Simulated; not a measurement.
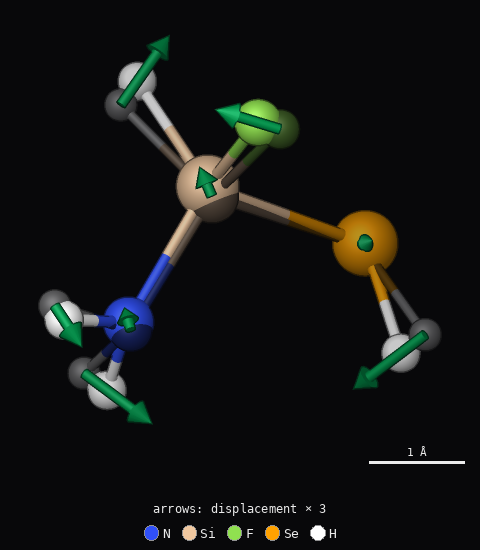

This is a relaxation of SiNH₄SeF (coarse preliminary run). The starting structure is drawn faded, the final one solid; green arrows show the displacements, 3 times their true length. The two geometries are superimposed by the best rigid fit.

The picture is a ball-and-stick view, seen at a tilt.

The start comes from a force field.

Method: RKS PBE-D4/def2-SVP. Set-up: force threshold 0.03 eV/Å; at most 200 steps.

> What happened in the run?

After 6 accepted moves (9 points after the start) the energy has fallen by 0.313 eV. The largest force component goes from 1.9 to 0.0081 eV/Å. The line search rejected the trial steps at points 3, 6, 8 of the run, counted from 0. The atom that moves furthest after the best rigid fit is an H atom (0.35 Å). By element the largest moves are H 0.35 Å, F 0.25 Å, Si 0.12 Å, N 0.09 Å, Se 0.07 Å. Some distances before and after: H–Se 1.564 → 1.486 Å, H–N 1.080 → 1.021 Å, Se–Si 2.237 → 2.282 Å, F–Si 1.669 → 1.640 Å. Bond angles that change, for instance: N–Si–H 109.3° → 120.1°, Si–N–H 109.7° → 120.1°, Si–N–H 111.2° → 120.6°.

The run behind this (8 atoms in its input) took 13 s on 4 threads (processor not recorded). The program was a development build.
